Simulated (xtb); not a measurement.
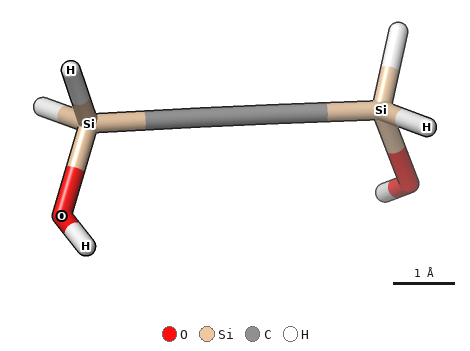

**Figure 1.** The input geometry (stick view, seen at a tilt). Bond lengths as drawn: C–C 1.21 Å, C–Si 1.86 Å, H–O 0.95 Å, H–Si 1.46 to 1.47 Å and O–Si 1.63 Å.

## Run report: C2H6O2Si2, geometry relaxation (part 1 of 2)

- system: C2H6O2Si2
- method: GFN2-xTB, ALPB solvent ch2cl2 (xtb 6.7.1)

The geometry was optimised with GFN2-xTB.

**Log**
```
* xtb version 6.7.1
   ID    Z sym.   atoms
    1    8 o      1, 6
    2   14 si     2, 5
    3    6 c      3, 4
    4    1 h      7-12

           -------------------------------------------------
          |                Calculation Setup                |
           -------------------------------------------------

          program call               : xtb struc.tmol --opt --alpb ch2cl2 --gfn 2 -I input.inp
          coordinate file            : struc.tmol
          omp threads                :                     1

########################################################################
[WARNING] Please study the warnings concerning your input carefully
-1- readin_getIntValue: could not parse 'vtight'
########################################################################

           -------------------------------------------------
          |                 G F N 2 - x T B                 |
           -------------------------------------------------

      * Hamiltonian:
        H0-scaling (s, p, d)           1.850000    2.230000    2.230000
        zeta-weighting                 0.500000
      * Dispersion:
        s8                             2.700000
        a1                             0.520000
        a2                             5.000000
        s9                             5.000000
      * Repulsion:
        kExp                           1.500000    1.000000
        rExp                           1.000000
      * Coulomb:
        alpha                          2.000000
        third order                    shell-resolved
        anisotropic                    true
        a3                             3.000000
        a5                             4.000000
        cn-shift                       1.200000
        cn-exp                         4.000000
        max-rad                        5.000000

      * Solvation model:               ALPB
        Solvent                        ch2cl2
        Parameter file                 internal GFN2-xTB/ALPB
        Dielectric constant                8.9300E+00
        Reference state                gsolv [1 M gas/solution]
        Free energy shift                  4.1487E-03 Eh       2.6033E+00 kcal/mol
        Temperature                        2.9815E+02 K
        Density                            1.3300E+00 kg/L
        Solvent mass                       8.4930E+01 g/mol
        Interaction kernel             P16
        Born radius scaling (c1)           1.5691E+00
        Born radii integrator          GBOBC
        Born offset                        0.0000E+00 a0       0.0000E+00 AA
        H-bond correction              false
        Ion screening                  false
        Surface tension                    1.0000E-05 Eh       1.5569E+01 dyn/cm
        Grid points                               230 per atom

          ...................................................
          :                      SETUP                      :
          :.................................................:
          :  # basis functions                  42          :
          :  # atomic orbitals                  40          :
          :  # shells                           20          :
          :  # electrons                        34          :
          :  max. iterations                   250          :
          :  Hamiltonian                  GFN2-xTB          :
          :  restarted?                      false          :
          :  GBSA solvation                   true          :
          :  PC potential                    false          :
          :  electronic temp.          300.0000000     K    :
          :  accuracy                    1.0000000          :
          :  -> integral cutoff          0.2500000E+02      :
          :  -> integral neglect         0.1000000E-07      :
          :  -> SCF convergence          0.1000000E-05 Eh   :
          :  -> wf. convergence          0.1000000E-03 e    :
          :  Broyden damping             0.4000000          :
          :  net charge                          0          :
          :  unpaired electrons                  0          :
          ...................................................

 iter      E             dE          RMSdq      gap      omega  full diag
   1    -19.1279087 -0.191279E+02  0.866E+00    4.87       0.0  T
   2    -19.1990808 -0.711721E-01  0.473E+00    4.60       1.0  T
   3    -19.2005615 -0.148072E-02  0.208E+00    4.66       1.0  T
   4    -19.2056771 -0.511564E-02  0.847E-01    4.64       1.0  T
   5    -19.2033779  0.229921E-02  0.624E-01    4.64       1.0  T
   6    -19.2060440 -0.266604E-02  0.156E-01    4.63       1.0  T
   7    -19.2060666 -0.226529E-04  0.777E-02    4.63       1.0  T
   8    -19.2060953 -0.287188E-04  0.213E-02    4.63       1.4  T
   9    -19.2060969 -0.154004E-05  0.583E-03    4.63       4.9  T
  10    -19.2060971 -0.205726E-06  0.387E-03    4.63       7.5  T
  11    -19.2060972 -0.940828E-07  0.680E-04    4.63      42.4  T
  12    -19.2060972  0.150904E-08  0.553E-04    4.63      52.2  T

   *** convergence criteria satisfied after 12 iterations ***

         #    Occupation            Energy/Eh            Energy/eV
      -------------------------------------------------------------
         1        2.0000           -0.7559506             -20.5705
       ...           ...                  ...                  ...
        11        2.0000           -0.4780109             -13.0073
        12        2.0000           -0.4474544             -12.1759
        13        2.0000           -0.4277216             -11.6389
        14        2.0000           -0.4232930             -11.5184
        15        2.0000           -0.4109261             -11.1819
        16        2.0000           -0.4058048             -11.0425
        17        2.0000           -0.3986394             -10.8475 (HOMO)
        18                         -0.2285593              -6.2194 (LUMO)
        19                         -0.2217322              -6.0336
        20                         -0.1629686              -4.4346
        21                         -0.1531108              -4.1664
        22                         -0.1378506              -3.7511
       ...                                ...                  ...
        40                          1.2649737              34.4217
      -------------------------------------------------------------
                  HL-Gap            0.1700802 Eh            4.6281 eV
             Fermi-level           -0.3135993 Eh           -8.5335 eV

 SCC (total)                   0 d,  0 h,  0 min,  0.026 sec
 SCC setup                      ...        0 min,  0.001 sec (  2.486%)
 Dispersion                     ...        0 min,  0.000 sec (  0.541%)
 classical contributions        ...        0 min,  0.000 sec (  0.114%)
 integral evaluation            ...        0 min,  0.005 sec ( 19.109%)
 iterations                     ...        0 min,  0.013 sec ( 51.147%)
 molecular gradient             ...        0 min,  0.006 sec ( 24.848%)
 printout                       ...        0 min,  0.000 sec (  1.623%)

         :::::::::::::::::::::::::::::::::::::::::::::::::::::
         ::                     SUMMARY                     ::
         :::::::::::::::::::::::::::::::::::::::::::::::::::::
         :: total energy             -18.969670837178 Eh    ::
         :: total w/o Gsasa/hb       -18.964310215071 Eh    ::
         :: gradient norm              0.004437538402 Eh/a0 ::
         :: HOMO-LUMO gap              4.628116467032 eV    ::
         ::.................................................::
         :: SCC energy               -19.206093905054 Eh    ::
         :: -> isotropic ES            0.077051828597 Eh    ::
         :: -> anisotropic ES          0.002972781223 Eh    ::
         :: -> anisotropic XC          0.007516711647 Eh    ::
         :: -> dispersion             -0.007375794771 Eh    ::
         :: -> Gsolv                  -0.007763176181 Eh    ::
         ::    -> Gelec               -0.002402554074 Eh    ::
         ::    -> Gsasa               -0.009509319469 Eh    ::
         ::    -> Ghb                  0.000000000000 Eh    ::
         ::    -> Gshift               0.004148697361 Eh    ::
         :: repulsion energy           0.236423067876 Eh    ::
         :: add. restraining           0.000000000000 Eh    ::
         :: total charge               0.000000000000 e     ::
         :::::::::::::::::::::::::::::::::::::::::::::::::::::

      -----------------------------------------------------------
     |                   =====================                   |
     |                        A N C O P T                        |
     |                   =====================                   |
     |               Approximate Normal Coordinate               |
     |                Rational Function Optimizer                |
      -----------------------------------------------------------
      -----------------------------------------------------------
     |                   =====================                   |
     |                        A N C O P T                        |
     |                   =====================                   |
     |               Approximate Normal Coordinate               |
     |                Rational Function Optimizer                |
      -----------------------------------------------------------

          ...................................................
          :                      SETUP                      :
          :.................................................:
          :   optimization level            normal          :
          :   max. optcycles                   200          :
          :   ANC micro-cycles                  20          :
          :   degrees of freedom                30          :
          :.................................................:
          :   RF solver                   davidson          :
          :   write xtbopt.log                true          :
          :   linear?                        false          :
          :   energy convergence         0.5000000E-05 Eh   :
          :   grad. convergence          0.1000000E-02 Eh/α :
          :   maxmium RF displ.          1.0000000          :
          :   Hlow (freq-cutoff)         0.1000000E-01      :
          :   Hmax (freq-cutoff)         5.0000000          :
          :   S6 in model hess.         20.0000000          :
          ...................................................

generating ANC from exact Hessian ...
Using Lindh-Hessian (1995)
 Shifting diagonal of input Hessian by    1.0414860953322285E-002
 Lowest  eigenvalues of input Hessian
    0.010000    0.010013    0.010249    0.000000    0.000000    0.000000
    0.000000    0.000000    0.000000    0.018086    0.022075    0.026524
    0.034703    0.036032    0.040074    0.040653    0.041746    0.048357
 Highest eigenvalues
    0.752380    1.141787    1.157054    1.785475    1.800834    2.259716

........................................................................
.............................. CYCLE    1 ..............................
........................................................................

 iter      E             dE          RMSdq      gap      omega  full diag
   1    -19.2060972 -0.192061E+02  0.438E-05    4.63       0.0  T
   2    -19.2060972 -0.378009E-11  0.359E-05    4.63     804.3  T
   3    -19.2060972 -0.810019E-12  0.226E-05    4.63    1275.2  T
     SCC iter.                  ...        0 min,  0.004 sec
     gradient                   ...        0 min,  0.006 sec
 * total energy  :   -18.9696708 Eh     change       -0.1705558E-08 Eh
   gradient norm :     0.0044362 Eh/α   predicted     0.0000000E+00 (-100.00%)
   displ. norm   :     0.0130531 α      lambda       -0.2537947E-04
   maximum displ.:     0.0071878 α      in ANC's #12, #4, #6, ...

........................................................................
.............................. CYCLE    2 ..............................
........................................................................

 iter      E             dE          RMSdq      gap      omega  full diag
   1    -19.2048783 -0.192049E+02  0.355E-02    4.63       0.0  T
   2    -19.2048784 -0.655300E-07  0.223E-02    4.63       1.3  T
   3    -19.2048784 -0.228145E-07  0.248E-03    4.63      11.7  T
   4    -19.2048784 -0.160462E-08  0.128E-03    4.63      22.5  T
   5    -19.2048784  0.186792E-08  0.547E-04    4.63      52.8  T
   6    -19.2048784 -0.128848E-08  0.310E-04    4.63      93.2  T
     SCC iter.                  ...        0 min,  0.006 sec
     gradient                   ...        0 min,  0.006 sec
 * total energy  :   -18.9696884 Eh     change       -0.1754411E-04 Eh
   gradient norm :     0.0023364 Eh/α   predicted    -0.1269190E-04 ( -27.66%)
   displ. norm   :     0.0143345 α      lambda       -0.1148530E-04
   maximum displ.:     0.0094695 α      in ANC's #4, #1, #6, ...

........................................................................
.............................. CYCLE    3 ..............................
........................................................................

 iter      E             dE          RMSdq      gap      omega  full diag
   1    -19.2040852 -0.192041E+02  0.283E-02    4.63       0.0  T
   2    -19.2040853 -0.748125E-07  0.164E-02    4.63       1.8  T
   3    -19.2040853 -0.110129E-07  0.323E-03    4.63       8.9  T
   4    -19.2040853 -0.160489E-08  0.127E-03    4.63      22.8  T
   5    -19.2040853  0.347267E-08  0.101E-03    4.63      28.7  T
   6    -19.2040853 -0.283862E-08  0.520E-04    4.63      55.5  T
   7    -19.2040853 -0.194684E-08  0.952E-05    4.63     303.2  T
     SCC iter.                  ...        0 min,  0.006 sec
     gradient                   ...        0 min,  0.006 sec
 * total energy  :   -18.9696953 Eh     change       -0.6962946E-05 Eh
   gradient norm :     0.0011820 Eh/α   predicted    -0.5742002E-05 ( -17.53%)
   displ. norm   :     0.0107796 α      lambda       -0.2853410E-05
   maximum displ.:     0.0072580 α      in ANC's #4, #9, #20, ...

........................................................................
.............................. CYCLE    4 ..............................
........................................................................

 iter      E             dE          RMSdq      gap      omega  full diag
   1    -19.2039157 -0.192039E+02  0.195E-02    4.63       0.0  T
   2    -19.2039157 -0.477706E-07  0.109E-02    4.63       2.6  T
   3    -19.2039157 -0.526981E-08  0.263E-03    4.63      11.0  T
   4    -19.2039157 -0.159865E-08  0.923E-04    4.63      31.3  T
   5    -19.2039157 -0.239417E-10  0.650E-04    4.63      44.4  T
     SCC iter.                  ...        0 min,  0.005 sec
     gradient                   ...        0 min,  0.006 sec
 * total energy  :   -18.9696981 Eh     change       -0.2725902E-05 Eh
   gradient norm :     0.0006248 Eh/α   predicted    -0.1427527E-05 ( -47.63%)
   displ. norm   :     0.0092765 α      lambda       -0.1699916E-05
   maximum displ.:     0.0051744 α      in ANC's #9, #20, #12, ...

   *** GEOMETRY OPTIMIZATION CONVERGED AFTER 4 ITERATIONS ***

------------------------------------------------------------------------
 total energy gain   :        -0.0000272 Eh       -0.0171 kcal/mol
 total RMSD          :         0.0097819 a0        0.0052 Å
 total power (kW/mol):        -0.0178762 (step)   -1.1066 (real)
------------------------------------------------------------------------

 ANCopt (total)                0 d,  0 h,  0 min,  0.065 sec
 optimizer setup                ...        0 min,  0.000 sec (  0.167%)
 model hessian                  ...        0 min,  0.001 sec (  1.134%)
 ANC generation                 ...        0 min,  0.005 sec (  7.179%)
 coordinate transformation      ...        0 min,  0.000 sec (  0.091%)
 single point calculation       ...        0 min,  0.058 sec ( 88.979%)
 optimization log               ...        0 min,  0.000 sec (  0.739%)
 hessian update                 ...        0 min,  0.000 sec (  0.065%)
 rational function              ...        0 min,  0.001 sec (  1.115%)
```

Cost: the xtb run behind this (12 atoms in its input) took 0.2 s of wall time on one thread of Intel Xeon at 2.5 GHz (Skylake/Cascade Lake). The command was `xtb struc.tmol --opt --alpb ch2cl2 --gfn 2 -I input.inp > struc.out 2> xtb.err`. The host was shared with other jobs.
